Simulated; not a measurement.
# Gate voltage at the highest density: 2H-MoTe2 bilayer, 2H (AA')

A layer charged from one gate needs a voltage that grows with the carrier density; the slope is e over the total capacitance.

Set-up. Plane waves with PAW datasets (the program's set soft_2), PBE-D3(BJ); isolated slab, charged sheet 4 Å from the outer atoms behind model barriers, atoms held, Fermi-Dirac smearing of 0.02585 eV. The voltage is that of the gate against the layer's Fermi level, from the uncharged case, which has a gap of 0.83 eV.

```tsv
run	added electrons (10¹³ per cm²)	gate voltage (V)
run 1	−1.00	−0.93
run 2	−2.00	−1.50
run 3	−4.00	−2.60
run 4	−7.00	−4.24
run 5	−11.00	?
```

**Question.** What value belongs in the row marked “?”, and how far can the other rows tell?

A least-squares line through the 4 rows shown has slope 0.5507 and intercept −0.3901; no row lies more than 0.01 V off it. The capacitance is 1.602/0.5507 = 2.91 µF/cm², against 2.21 µF/cm² for plates 4 Å apart in vacuum; it is the larger, as where the added charge has its centre outside the outer atoms (not examined here). The intercept is mostly the shift of the Fermi level from inside the gap to the band edge. At −11.00 it gives 0.5507 × (−11.00) + (−0.3901) = −6.45 V, beyond the rows fitted. Rounding and scatter of the rows alone allow about ±0.027 V there.

The run itself gives −6.40 V: a miss of +0.05 V, or 0.8 % of the value. The capacitance rises a little towards the highest density.

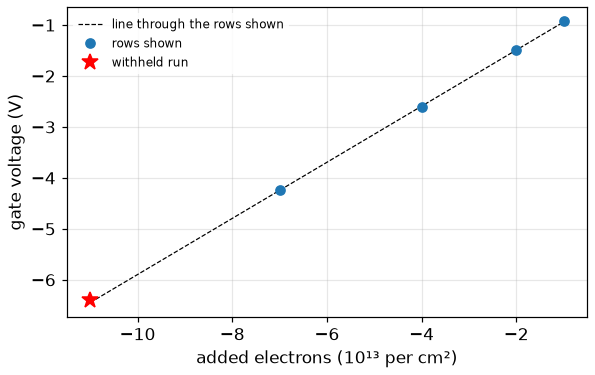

The fit and the withheld run.

**Limits.** The gates are model sheets, not atoms, and low densities sample few k-points. Spin-orbit coupling is left out, which changes the bands of elements this heavy.

Measured cost of this study's runs, whether or not they are used above (PBE-D3(BJ), Te2Mo, 6 atoms, cutoff 420 eV), all on 4 threads of Arm Neoverse V2, shared host:

| run | charge | k-mesh | wall time |
| --- | --- | --- | --- |
| cell relaxation | 0 | 12×12×1 | 70 s |
| SCF, bands and DOS | 0 | 48×48×1 | 5.4 min |
| SCF and bands | +0.010611 | 48×48×1 | 6.2 min |
| SCF and bands | +0.021221 | 48×48×1 | 6.4 min |
| SCF and bands | +0.042443 | 48×48×1 | 6.3 min |
| SCF and bands | +0.074275 | 48×48×1 | 6.6 min |
| SCF and bands | +0.116717 | 48×48×1 | 5.5 min |
| SCF, bands and DOS | -0.021221 | 48×48×1 | 5.3 min |
| SCF, bands and DOS | -0.063664 | 48×48×1 | 5.3 min |
| relaxation of atoms | -0.063664 | 18×18×1 | 2.1 min |
| relaxation of atoms | -0.021221 | 18×18×1 | 2.4 min |

[Logs are printed without paths, hosts, clocks, repeated set-up lines and the standing remarks that a program may print on its own settings, such as how far it seeks lower states.]
